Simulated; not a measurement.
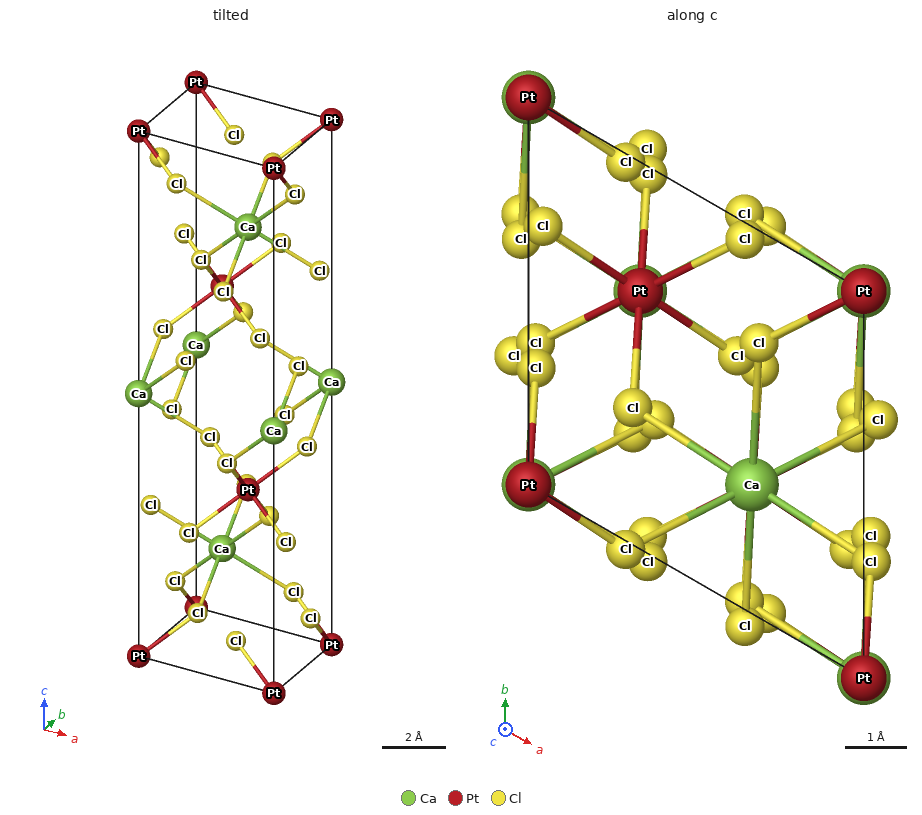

A ball-and-stick rendering, viewed slightly off an axis and along the c axis. Lines trace the edges of the conventional unit cell.

CaPtCl6, space group R-3 (No. 148), a = 6.374 Å, b = 6.374 Å, c = 17.483 Å, α = 90.00°, β = 90.00°, γ = 120.00°. The cell started as a structure type filled with these elements by a generator (whether the compound takes this form wasn't checked). Earlier steps of the study may have refined or changed the cell and positions. The program was used for an electronic-structure calculation on it.

This one geometry was computed with an electronic-structure code (DFT, plane waves, PAW) at three levels of theory: PBE, r2SCAN and LDA.

Which level gives the highest pressure at this volume, and what does that say about its equilibrium volume?

Highest: PBE (0.0 GPa), which points to the largest equilibrium volume. Lowest, with the smallest volume: LDA (-4.6 GPa). Levels within 0.5 GPa of each other can't be told apart.

How does the band gap change with the level of theory?

LDA: a gap of 1.55 eV, indirect; PBE: a gap of 1.67 eV, indirect; r2SCAN: a gap of 1.96 eV, indirect.

Collect the results in a table.

| level | cutoff (eV) | k-mesh of the run's cell | gap (eV) | pressure (GPa) |
| --- | --- | --- | --- | --- |
| PBE | 420 | 6×6×6 | 1.67 | 0.0 |
| r2SCAN | 500 | 6×6×6 | 1.96 | -1.4 |
| LDA | 420 | 6×6×6 | 1.55 | -4.6 |

Gaps are taken on the k-mesh, the band path or extra points of each run.

Wall-clock times with 8 atoms in the input: LDA single point, 3 min; PBE single point, 3.1 min; r2SCAN single point, 4.7 min. They ran on one thread of Intel Xeon Platinum 8259CL (Skylake/Cascade Lake). Launch command: `dft run input.yaml --threads 1 --pin off --max-ram 2048MiB --backend cpu --events-out ev --progress --plain --runs-dir out`. The times give a sense of scale, and aren't a controlled comparison. The hosts were shared, so the times are rough. The program was a development build.
